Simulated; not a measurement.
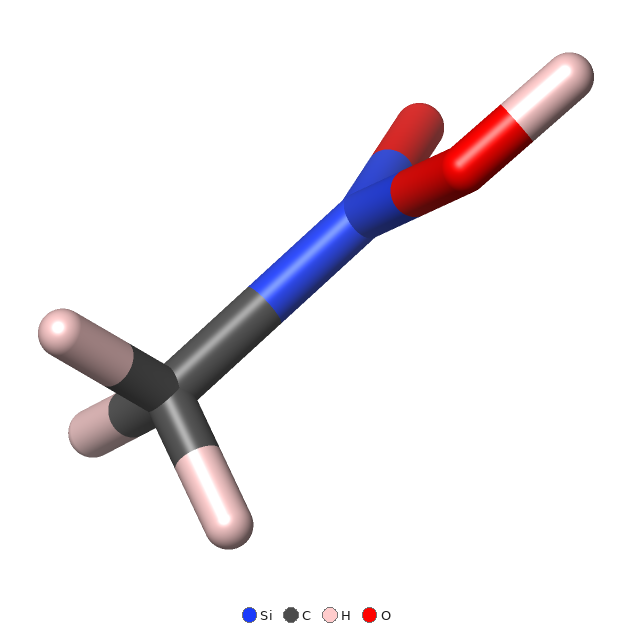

The computed structure is the end point of a PBE0-D4/def2-TZVP optimisation.

Q: Give the formula.

A: CH4O2Si, 8 atoms: 1 carbon, 4 hydrogen, 2 oxygen and 1 silicon.

Q: How many sets of symmetry-equivalent atoms are there?

A: 7: 1 Si, 1 C, 1 H, 1 O, 1 O, 2 H, 1 H.

Q: What is the point group of this geometry?

A: Cs.

Q: Count the bonded pairs by element.

A: 3 C–H, 2 O–Si, 1 C–Si, 1 O–H. Sticks follow a distance rule.

Time and hardware: the PBE0-D4/def2-TZVP relaxation behind this (8 atoms in its input) took 7 s of wall time on 4 threads of Arm Neoverse V2. The host was shared, so the time is rough. The program was a development build.
